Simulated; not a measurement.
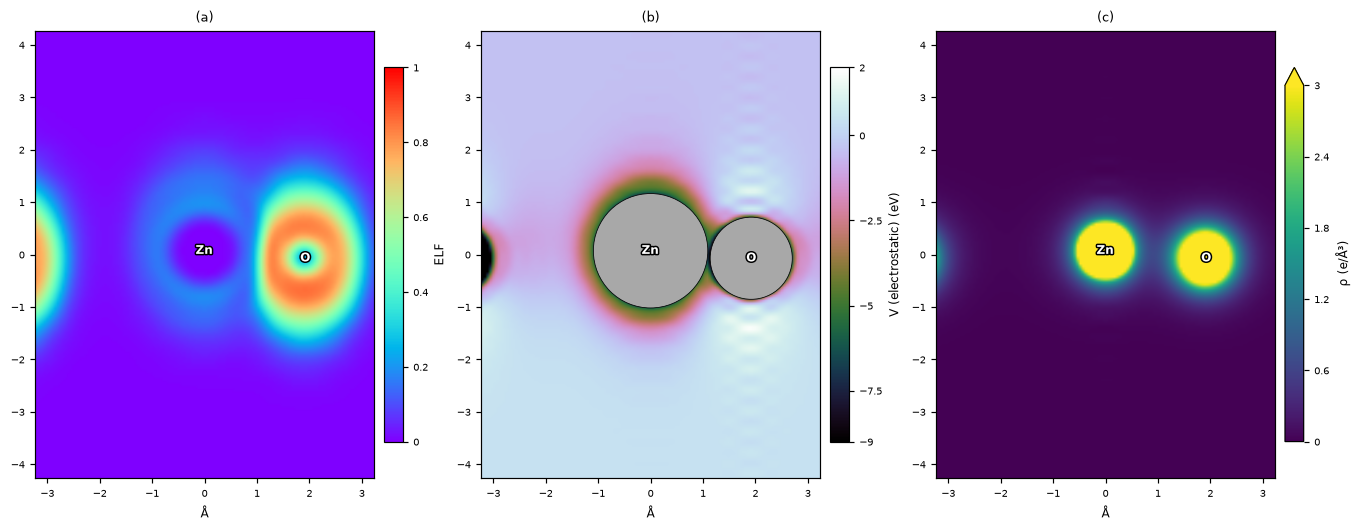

*ZnO (slab). (a) ELF; (b) electrostatic potential energy of an electron; (c) valence charge density (pseudo) on the (110) plane of the calculation cell, a cut from vacuum to vacuum. Grey discs cover the atomic cores in the potential map.*

Not relaxed (largest force 0.6 eV/Å); PAW files of the earlier set (soft_1).

Computed with an electronic-structure code, DFT LDA, scalar-relativistic, plane waves, PAW.

Input

```
crystal:
  lattice:
    - [3.325, 0.0, 0.0]
    - [-1.6625, 2.8795344676, 0.0]
    - [0.0, 0.0, 28.0]
  atoms:
    - { symbol: Zn, position: [0.3333333333, 0.6666666667, 0.5025535714] }
    - { symbol: O, position: [0.6666666667, 0.3333333333, 0.4974464286] }
  periodic: [true, true, false]
basis:
  ecutwfc: 420
kpoints:
  mp_grid: { grid: [12, 12, 1] }
hamiltonian:
  xc: lda
  pseudopotentials: { kind: paw, paw: { folder: soft_1 } }
scf:
  occupations: { method: gaussian, width: 0.02 }
output:
  forces: true
  stress: true
  eigenvalues: true
  write_density: true
  write_potential: true
  elf: true
  volumetric_format: npy
```

Run with:

```sh
dft run input.yaml --threads 1 --pin off --max-ram 3072MiB --backend cpu --events-out ev --progress --plain --runs-dir out
```

Read the bonding off the picture.

Answer. The section cuts through Zn and O sites.
Zn–O (1.93 Å): the density is about 0.68 e/Å³ at the midpoint; the ELF peaks at about 0.80 in the valence shell of O, 0.6 Å from its nucleus, and is about 0.25 at the midpoint; no shared electron pair shows on this line.
The density dies away to nearly zero in the vacuum.
The ELF also peaks beside O, away from the bonds: lone-pair regions.

The LDA single point behind this (2 atoms in its input) took 9.3 s on one thread of AMD EPYC 7R43 (Zen 3), with a peak memory of 0.46 GiB. The host was shared, and the program was a development build.
